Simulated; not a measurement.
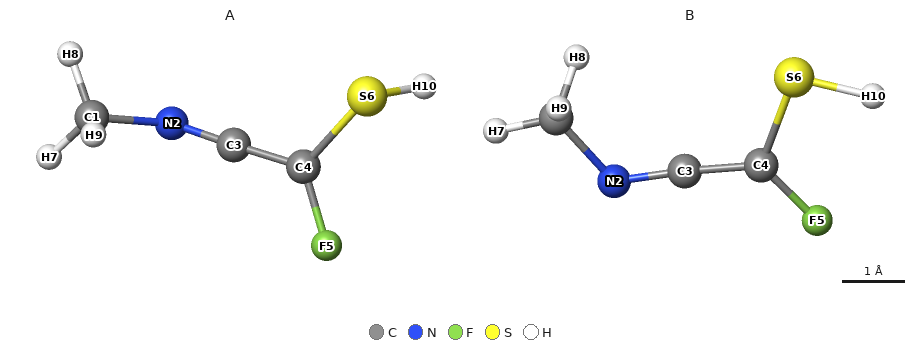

Two geometries of C3H4FNS, drawn at one scale. One is the start of a relaxation, the other its converged end. Style: ball-and-stick. Shown at a tilt.

Level of theory: RHF/def2-SVP. (no spin polarisation; force threshold 0.015 eV/Å; at most 40 steps)

Q: Which geometry has the lower energy?

A: Structure A is the relaxed one. The run was meant to prepare an end point of a later path (torsion) calculation, from a guessed geometry; whether the relaxed structure still is that end point isn't judged here. The largest move after the best rigid fit is that of N2, 1.01 Å. Largest moves by element: N 1.01 Å, F 0.93 Å, H 0.81 Å, S 0.66 Å, C 0.45 Å. Among the contacts that change: C1–H7 1.046 → 1.088 Å, C1–H8 1.124 → 1.088 Å, C1–N2 1.475 → 1.449 Å, S6–H10 1.313 → 1.338 Å. Bond angles that change, for instance: C1–N2–C3 116.7° → 124.7°, H8–C1–H9 103.9° → 109.6°, N2–C3–C4 173.8° → 177.4°. Among other motions, groups turn about C4–S6 by about 80°, C1–N2 by about 60°. After 17 accepted moves (18 points after the start) the energy has fallen by 53.1 kcal/mol. Largest force component: 2.3 eV/Å at the start, 0.0059 eV/Å at the end. The line search rejected the trial step at point 9 of the run, counted from 0. The run took 24 s on 2 threads of Intel(R) Xeon(R) Platinum 8488C (Sapphire Rapids), on a shared host, peak memory 0.24 GiB.

Limits of the set-up: Hartree-Fock leaves out electron correlation.
